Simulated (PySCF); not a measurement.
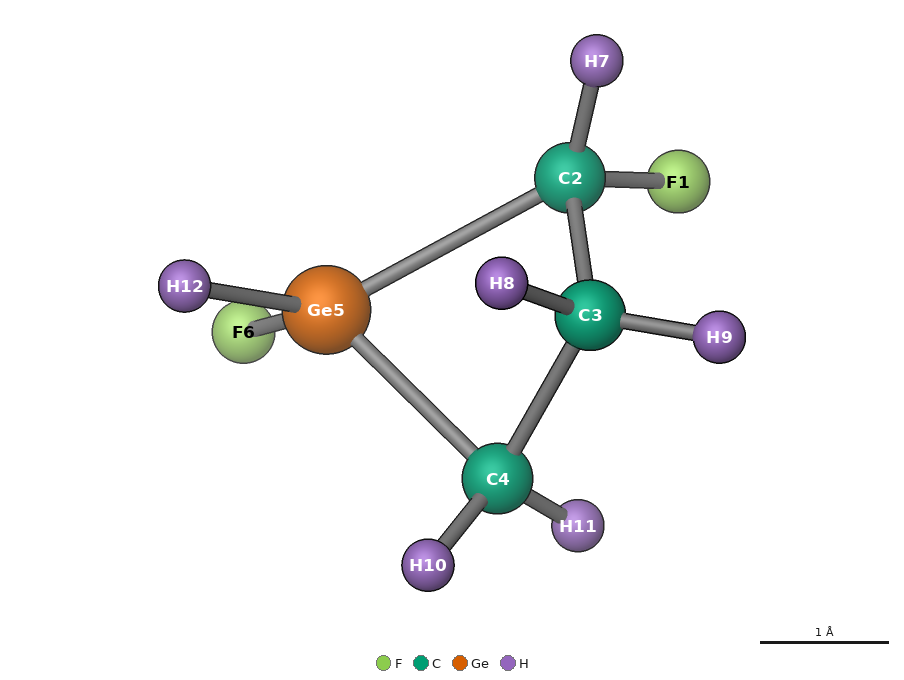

Orthographic view. Atoms fade into the background with distance from the viewer. Geometry: a frame of a GFN2-xTB molecular-dynamics simulation, not a minimum.

Give the geometry as a Z-matrix, atoms in numerical order, with these reference atoms: 2 to 1; 3 to 2, 1; 4 to 3, 2, 1; 5 to 4, 3, 2; 6 to 5, 4, 3; 7 to 2, 1, 3; 8 to 3, 2, 7; 9 to 3, 8, 2; 10 to 4, 3, 9; 11 to 4, 10, 3; 12 to 5, 6, 4.

```
F  
C    1   1.336
C    2   1.481   1   116.2
C    3   1.606   2   104.7   1   -79.7
Ge   4   1.970   3    84.0   2   -40.1
F    5   1.780   4   117.4   3   138.7
H    2   1.079   1   106.0   3   116.3
H    3   1.093   2   105.6   7    57.1
H    3   1.084   8   112.8   2   127.4
H    4   1.127   3   116.0   9    87.2
H    4   0.969  10   120.3   3   129.7
H    5   1.581   6   114.0   4  -131.0
```

The PBE0/pcSseg-1 NMR shielding run behind this (12 atoms in its input) needed 43 s on one thread (processor not recorded).
